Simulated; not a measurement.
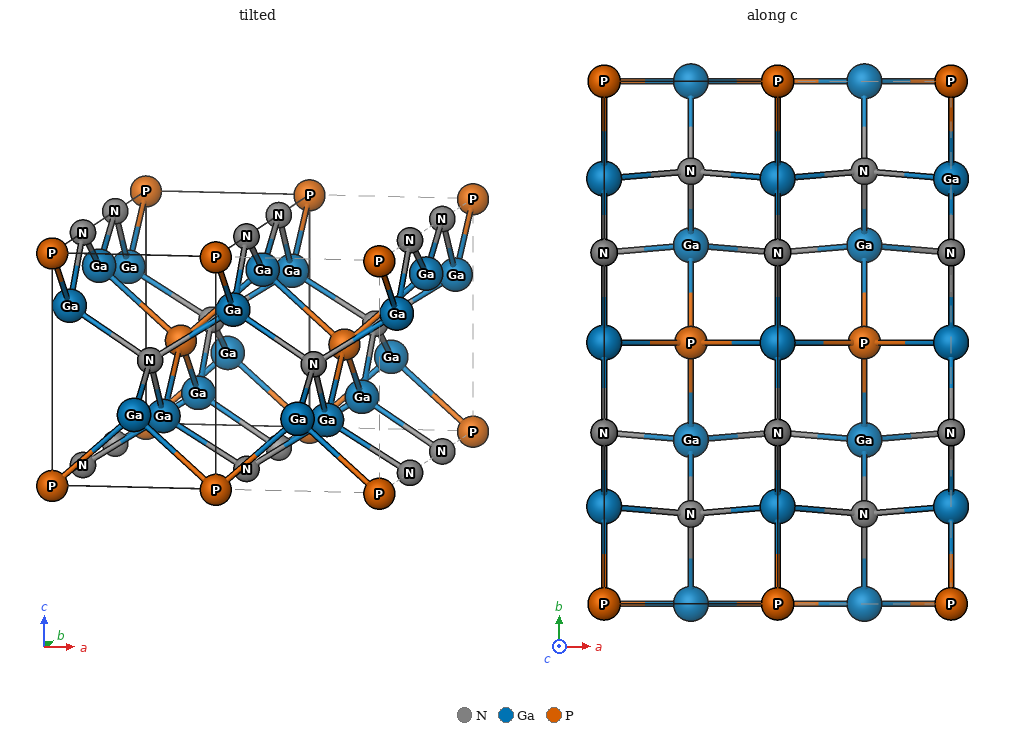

Drawn in the ball-and-stick manner and seen slightly off an axis and along the c axis. The conventional unit cell (solid box) is repeated to 2×1×1 cells.

Ga3PN2, space group Imm2 (No. 44), a = 3.40 Å, b = 10.25 Å, c = 4.79 Å, α = 90.00°, β = 90.00°, γ = 90.00°.

Run with an electronic-structure code, difference of finished runs, DFT, PBE0, plane waves, PAW and these settings: 420 eV cutoff.

> What is the electronic character?

A semiconductor at this level, with a gap of 1.70 eV.

The starting point was a structure type filled with these elements by a generator (whether the compound takes this form wasn't checked). Earlier steps of the study, as a rule a relaxation of our own, may have changed the cell and positions, so they can lie some per cent off the listed ones. It went into a calculation with the program.
